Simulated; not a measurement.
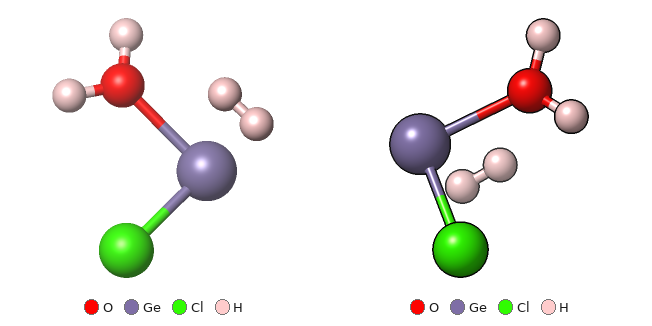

Simulated data, not a measurement (program: the program).

The same structure drawn twice, from different directions.

State: charge +1, singlet.

Count the atoms of each element.

Answer. ClGeH4O(+), 7 atoms: 1 chlorine, 1 germanium, 4 hydrogen and 1 oxygen. Judged by distances it falls into 2 fragments: ClGeH2O, H2.

Count the bonded pairs by element.

Answer. 2 O–H, 1 Ge–O, 1 Cl–Ge, 1 H–H. Sticks follow a distance rule.

Which point group does it belong to?

Answer. C1.

How many atoms are distinct by symmetry?

Answer. 7: 1 O, 1 Ge, 1 Cl, 1 H, 1 H, 1 H, 1 H.

Time and hardware: the run behind this (7 atoms in its input) took 25 s of wall time on 2 threads of Arm Neoverse V1. The host was shared, so the time is rough. The program was a development build.
